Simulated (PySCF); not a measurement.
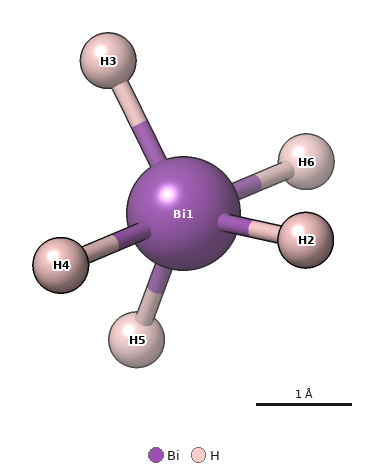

*The input geometry (ball-and-stick view, seen at a tilt; atoms are numbered from 1 in the order of the input). Sticks mark near contacts.*

Bond lengths as drawn: Bi–H 1.80 to 1.87 Å.

BiH5: single-point calculation

The run: single-point calculation of BiH5 (Bi(H)5). Method and program: RKS B3LYP, Bi def2-SVP with ECP60, H def2-SVP; non-relativistic Hamiltonian with a scalar-relativistic core potential; density fitting (PySCF 2.14.0).

It belongs to a series of runs on one base structure; here: singlet excitations, Tamm-Dancoff B3LYP.

The input
```python
mol = gto.M(atom='''
Bi    -0.00000    -0.00000     0.04618
H     -0.00000    -0.00000     1.84419
H      1.55699     0.00000    -0.85197
H      0.00000     1.86729     0.04657
H     -1.55699     0.00000    -0.85197
H     -0.00000    -1.86729     0.04657''',
    basis={'Bi': 'def2-SVP', 'H': 'def2-SVP'},
    ecp={'Bi': 'def2-SVP'},
    charge=0, spin=0)
mf = dft.RKS(mol, xc='B3LYP')
mf.grids.atom_grid = (50, 194)  # f atoms: at least (60, 302), unpruned
mf = mf.density_fit()  # Bi def2-universal-JKFIT, H def2-universal-JKFIT
mf.conv_tol = 1e-08; mf.max_cycle = 55
mf.kernel(dm0)
```

The script is an equivalent of the set-up of the self-consistent field. The run itself was carried out by a driver, which started from the orbitals of the step before it where there was one and computed the further properties.

Hardware: 2 threads of Arm Neoverse V2, 24 GiB of memory available, shared host.

Launched with:
```bash
OMP_NUM_THREADS=2 python <driver script>
```

The program's output
```
init E= -217.522411035222
  HOMO = -0.218520013276561  LUMO = -0.0722559528342597  gap/eV = 3.98005
cycle= 1 E= -217.522900313179  delta_E= -0.000489  |g|= 0.0133  |ddm|= 0.105
  HOMO = -0.218974552385918  LUMO = -0.0735047811869869  gap/eV = 3.95843
cycle= 2 E= -217.522918213087  delta_E= -1.79e-05  |g|= 0.0129  |ddm|= 0.0484
  HOMO = -0.218213790717326  LUMO = -0.0726041930642367  gap/eV = 3.96224
cycle= 3 E= -217.522971395757  delta_E= -5.32e-05  |g|= 0.000577  |ddm|= 0.0226
  HOMO = -0.218331838681982  LUMO = -0.0726507800494387  gap/eV = 3.96418
cycle= 4 E= -217.522971497601  delta_E= -1.02e-07  |g|= 0.000222  |ddm|= 0.00174
  HOMO = -0.218315904266859  LUMO = -0.072659513261196  gap/eV = 3.96351
cycle= 5 E= -217.522971528186  delta_E= -3.06e-08  |g|= 5.89e-05  |ddm|= 0.000945
  HOMO = -0.218321696971387  LUMO = -0.0726605650019323  gap/eV = 3.96364
cycle= 6 E= -217.52297153031  delta_E= -2.12e-09  |g|= 1.51e-06  |ddm|= 0.000174
  HOMO = -0.218321552857608  LUMO = -0.0726602032229424  gap/eV = 3.96365
```

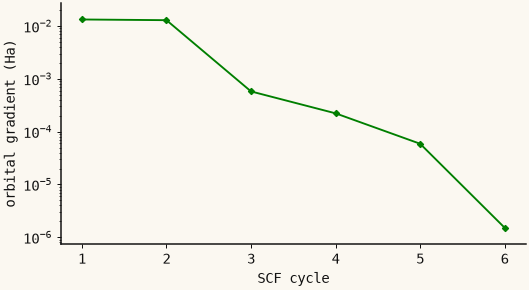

*Convergence of the self-consistent field: orbital gradient against the SCF cycle.*

The residual falls at every step.

```
Extra cycle  E= -217.52297153031  delta_E=    0  |g|= 1.38e-06  |ddm|= 7.85e-06
converged SCF energy = -217.52297153031
```

Key numbers

| quantity | value |
| --- | --- |
| outcome | converged |
| total energy | −217.522972 hartree |
| HOMO | −5.94 eV |
| LUMO | −1.98 eV |
| dipole moment | 0.00 D |
| wall time | 3.5 s (CPU time 7 s) |
| peak memory | 1.5 GiB |
